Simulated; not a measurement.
TiH₂OCl₃F: several calculations on one system

## 1. Relaxation

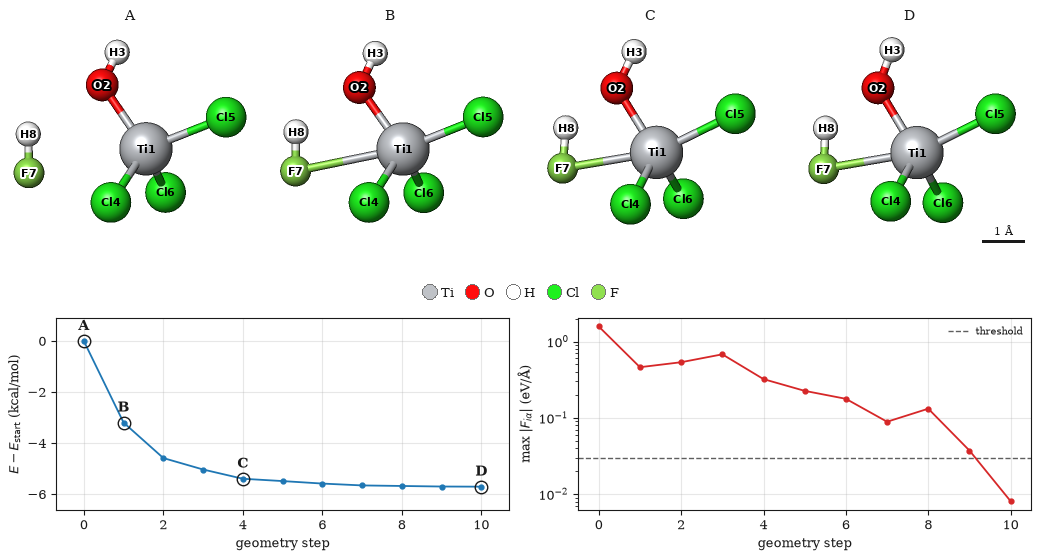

Frames of a relaxation of TiH₂OCl₃F, marked on the history of the run. The picture is a ball-and-stick view, seen at a tilt.

The run was meant to prepare an end point of a later path (reaction) calculation, from a guessed geometry; whether the relaxed structure still is that end point isn't judged here.

The calculation used RKS PBE-D4/def2-SVP.

The input:
```yaml
crystal:
  periodic: [false, false, false]
  atoms:
    - { symbol: Ti, position_ang: [-0.092072, 0.078873, -0.032726] }
    - { symbol: O, position_ang: [-0.115914, 0.046676, 1.836387] }
    - { symbol: H, position_ang: [-0.943034, 0.187303, 2.339669] }
    - { symbol: Cl, position_ang: [1.925082, 0.331745, -0.82311] }
    - { symbol: Cl, position_ang: [-1.236266, 1.856276, -0.580458] }
    - { symbol: Cl, position_ang: [-1.188732, -1.598239, -0.896788] }
    - { symbol: F, position_ang: [1.414867, -2.240011, 1.19236] }
    - { symbol: H, position_ang: [1.169268, -1.738822, 1.941366] }
basis:
  gaussian: { orbitals: def2-SVP }
hamiltonian:
  xc: pbe
  dispersion: d4
relax:
  f_tol: 0.03
  max_steps: 50
```

Command:
```bash
dft run input.yaml --threads 4 --pin off --max-ram 5120MiB --backend cpu --events-out ev --progress --plain --runs-dir out
```

Q: Describe the path.

A: After 10 geometry steps the energy has fallen by 5.70 kcal/mol. Largest force component: 1.6 eV/Å at the start, 0.0081 eV/Å at the end. The atom that moves furthest after the best rigid fit is H8 (0.44 Å). Largest moves by element: H 0.44 Å, F 0.38 Å, Cl 0.33 Å, Ti 0.27 Å, O 0.23 Å. Some distances before and after: Ti1–F7 3.025 → 2.394 Å, Ti1–H8 2.965 → 2.392 Å, F7–H8 0.934 → 0.967 Å, Ti1–O2 1.870 → 1.838 Å. New bonds form, among them: Ti1–F7 (3.02 → 2.39 Å). Bond angles that change, for instance: O2–Ti1–Cl5 105.0° → 97.8°, O2–Ti1–Cl4 112.1° → 117.0°, Ti1–O2–H3 121.5° → 126.3°. Among other motions, groups turn about Ti1–O2 by about 45°. From step 0 to 1: H8 moves most (0.19 Å), energy −3.19 kcal/mol. From step 1 to 4: H8 moves most (0.26 Å), energy −2.20 kcal/mol. From step 4 to 10: H3 moves most (0.20 Å), energy −0.31 kcal/mol.

| step | E − E(0), kcal/mol | largest force component, eV/Å |
| --- | --- | --- |
| 0 | 0.00 | 1.5743 |
| 1 | -3.19 | 0.4607 |
| 2 | -4.58 | 0.5354 |
| 3 | -5.03 | 0.6794 |
| 4 | -5.39 | 0.3215 |
| 5 | -5.48 | 0.2256 |
| 6 | -5.58 | 0.1774 |
| 7 | -5.65 | 0.0888 |
| 8 | -5.68 | 0.1317 |
| 9 | -5.70 | 0.0372 |
| 10 | -5.70 | 0.0081 |

Limits of the set-up: the start holds two separate molecules, 2.2 Å apart at their closest, whose relative position is a soft coordinate.

## 2. Relaxation

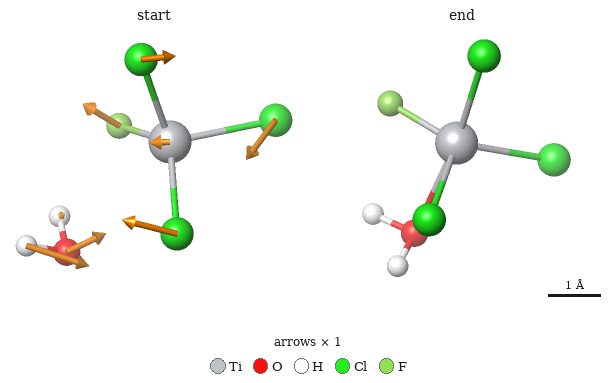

The structure of TiH2OCl3F before (left) and after (right) a relaxation, at one scale. The orange arrows give the displacements, at their true length.

Style: ball-and-stick. Shown from a free direction.

The run was meant to prepare an end point of a later path (reaction) calculation, from a guessed geometry; whether the relaxed structure still is that end point isn't judged here.

These are results of an electronic-structure code, RKS PBE-D4/def2-SVP, not measurements. Set-up: no spin polarisation; force threshold 0.03 eV/Å; at most 50 steps.

Summarise the run.

The largest move after the best rigid fit is that of an H atom, 1.29 Å. By element the largest moves are H 1.29 Å, Cl 1.16 Å, F 0.99 Å, O 0.89 Å, Ti 0.41 Å. Among the contacts that change: O–Ti 3.117 → 2.320 Å, H–Ti 3.466 → 2.717 Å, H–Ti 3.126 → 2.729 Å, Cl–Ti 2.189 → 2.242 Å. New bonds form, among them: O–Ti (3.12 → 2.32 Å). Bond angles that change, for instance: Cl–Ti–Cl 104.9° → 116.9°, Cl–Ti–F 130.4° → 119.4°, Cl–Ti–F 104.9° → 115.9°. After 19 geometry steps the energy has fallen by 13.2 kcal/mol. Largest force component: 0.68 eV/Å at the start, 0.026 eV/Å at the end. Cost: 42 s on 4 threads of Arm Neoverse V1 (shared host), peak memory 0.21 GiB.

## 3. Path

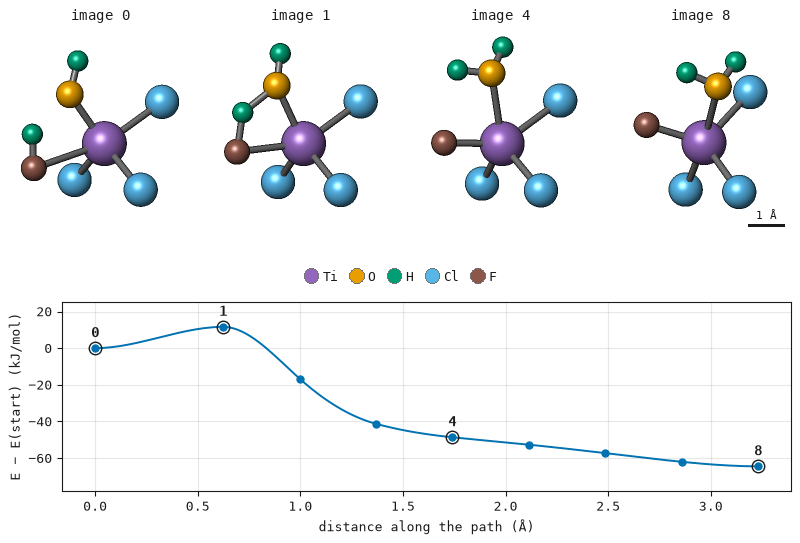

A nudged-elastic-band calculation for TiH2OCl3F. Images are numbered from 0 (start) to 8 (end). Style: ball-and-stick. Shown at a tilt.

Computed with an electronic-structure code, RKS PBE-D4/def2-SVP. Set-up: 7 movable images; climbing image; force threshold 0.03 eV/Å; iteration limit 60; starting path through a guess of the saddle point.

Read off the barrier and say what moves.

Answer. A hydrogen atom shifts from one atom to another. Breaking: F–H (0.97 → 2.30 Å). Forming: H–O (1.64 → 0.98 Å). The energy climbs by 11.6 kJ/mol to image 1 and then falls by 76.1 kJ/mol, so the end point sits at −64.5 kJ/mol. The band converged in 16 iterations. The largest component of the band force went from 9 to 0.024 eV/Å. The climbing image converged on the top of the path. Its vibrational analysis gives one imaginary mode (511i cm⁻¹), as a transition state must have.
